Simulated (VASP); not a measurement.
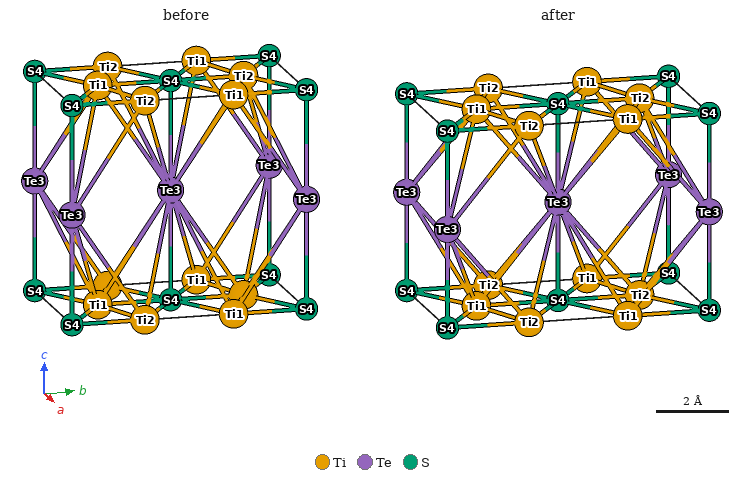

The structure of a crystal of Ti$_{2}$TeS (a generated structure, set up in Cmmm) before (left) and after (right) a relaxation, at one scale.

The picture is a ball-and-stick view of the conventional cell (2 times the calculation's cell), seen slightly off an axis. Lengths and directions refer to the drawn axes.

The run lets cell and atoms move.

These are results of Kohn-Sham DFT of a periodic cell, PBE, VASP PAW PBE potentials, recommended (VASP), not measurements.

Input file:
```
SYSTEM = Ti2TeS
PREC = Normal ; ENCUT = 520
EDIFF = 1E-4 ; ISMEAR = 0
SIGMA = 0.15 ; LREAL = .False.
LASPH = .True. ; NELM = 60
ALGO = Fast ; ISIF = 3
LWAVE = .False. ; LCHARG = .False.
GGA = PE ; IBRION = 2
NSW = 24 ; EDIFFG = -0.08
```

Command:
```bash
cat potpaw_PBE.64/Ti_sv/POTCAR potpaw_PBE.64/Te/POTCAR potpaw_PBE.64/S/POTCAR > POTCAR
mpirun -np 1 vasp_std > vasp.out
```

Describe what moved and what it gained.

Answer. The largest moves relative to the cell, 0.005 Å, are those of Ti1 and Ti2. Ti2 goes along +b. Te and S stay in place. The volume changes by +9.5 %, with a 3.997 → 4.367 Å (+9.3 %), b 6.818 → 7.613 Å (+11.7 %), c 6.348 → 5.698 Å (−10.2 %). Among the contacts that change: Te3–S4 3.174 → 2.849 Å, Ti1–Ti2 2.580 → 2.871 Å, Ti1–S4 2.119 → 2.371 Å, Ti1–S4 (another image) 2.379 → 2.613 Å. The space group stays Cmmm (No. 65). The energy falls by 499 meV per atom in 14 geometry steps. Largest force component: 2.6 eV/Å at the start, 0.032 eV/Å at the end. Pressure: 19.91 GPa at the start and 0.19 GPa at the end.

Cost: the PBE cell relaxation behind this (4 atoms in its input) took 2.5 min (wall time) on one MPI rank of Intel Xeon 6975P-C (Granite Rapids). The host was shared with other jobs.
